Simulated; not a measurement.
# GaCl2(nPr) (C₃H₇Cl₂Ga): inputs that go wrong

Aim: try 1 input for GaCl2(nPr) (C₃H₇Cl₂Ga) as typed, read how each ends, and find what has to change.

Program: an electronic-structure code, Gaussian basis. Level of theory: the settings change from run to run. These are calculated values, not measurements.

2 further runs of the same task are left out: 2 set aside as unsound or not needed.

### Step 1. The relaxed structure

An earlier B3LYP-D4/def2-SVP relaxation fixed the geometry.

13 atoms, charge 0, spin multiplicity 1.

Atoms are counted from 1 here; the program's logs count them from 0.

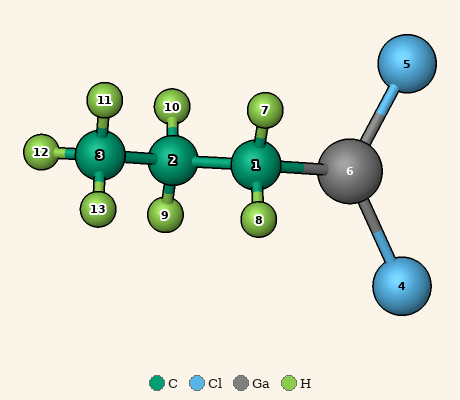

The geometry (carbon teal, chlorine blue, gallium grey, hydrogen green); atoms are numbered from 1 in the order of the file.

### Step 2. Input 1

in.yaml reads:

```yaml
crystal:
  periodic: [false, false, false]
  atoms:
    - {symbol: C, position_ang: [0.142012, 0.191004, 0.767935]}
    - {symbol: C, position_ang: [-0.190541, -0.290042, -0.654713]}
    - {symbol: C, position_ang: [-0.959693, -1.613015, -0.659954]}
    - {symbol: Cl, position_ang: [3.284904, 2.013270, 0.792612]}
    - {symbol: Cl, position_ang: [0.140483, 3.818885, 0.713214]}
    - {symbol: Ga, position_ang: [1.125303, 1.894287, 0.783770]}
    - {symbol: H, position_ang: [-0.779390, 0.338671, 1.355394]}
    - {symbol: H, position_ang: [0.760068, -0.551923, 1.298441]}
    - {symbol: H, position_ang: [0.739747, -0.407670, -1.238079]}
    - {symbol: H, position_ang: [-0.783499, 0.478287, -1.181462]}
    - {symbol: H, position_ang: [-1.915235, -1.518495, -0.118109]}
    - {symbol: H, position_ang: [-1.186290, -1.940961, -1.687106]}
    - {symbol: H, position_ang: [-0.377859, -2.412317, -0.171923]}
basis:
  gaussian: {orbitals: def2-mTZVP}
hamiltonian: {xc: {name: B3LYP-D3}}
scf: {omitted_lower_state_checks: [starts]}
```

On the command line:

```sh
> dft run in.yaml --threads 4 --pin off --events-out ev --progress --plain --max-ram 4787MiB
```

The program printed:

```text
Error: YAML parse error: error: line 19 column 19: hamiltonian.xc: no functional is named "B3LYP-D3"; the names, which are not case-sensitive, are SVWN5, SPW92, PBE, PBE0, PBEsol, revPBE, revPBE0, RPBE, rPW86-PBE, HSE06, wPBEh, LC-wPBE, HISS, HF, BLYP, B3LYP, B3LYP5, BHLYP, CAM-B3LYP, r2SCAN, r2SCANh, r2SCAN0, r2SCAN50, B97, wB97, wB97X, wB97X-V, B97M-V, wB97M-V, B2PLYP, B2GP-PLYP, PBE0-DH, PBE-QIDH
  --> <input>:19:19
   |
17 | basis:
18 |   gaussian: {orbitals: def2-mTZVP}
19 | hamiltonian: {xc: {name: B3LYP-D3}}
   |                   ^ hamiltonian.xc: no functional is named "B3LYP-D3"; the names, which are not case-sensitive, are SVWN5, SPW92, PBE, PBE0, PBEsol, revPBE, revPBE0, RPBE, rPW86-PBE, HSE06, wPBEh, LC-wPBE, HISS, HF, BLYP, B3LYP, B3LYP5, BHLYP, CAM-B3LYP, r2SCAN, r2SCANh, r2SCAN0, r2SCAN50, B97, wB97, wB97X, wB97X-V, B97M-V, wB97M-V, B2PLYP, B2GP-PLYP, PBE0-DH, PBE-QIDH
20 | scf: {omitted_lower_state_checks: [starts]}
   |
```

Wall time 0.05 s (4 threads of Arm Neoverse V1, shared host).

What is wrong: Refused before any calculation. The method's name isn't one that the program takes here. Cure: name a functional that the program knows.

### Step 3. How the tries ended

| input | level | ended | cause | time |
| --- | --- | --- | --- | --- |
| 1 | B3LYP-D3/def2-mTZVP | refused | the method's name isn't one that the program takes here | 0.05 s |

**Reading.** 1 refused. A refusal costs next to no computing time.
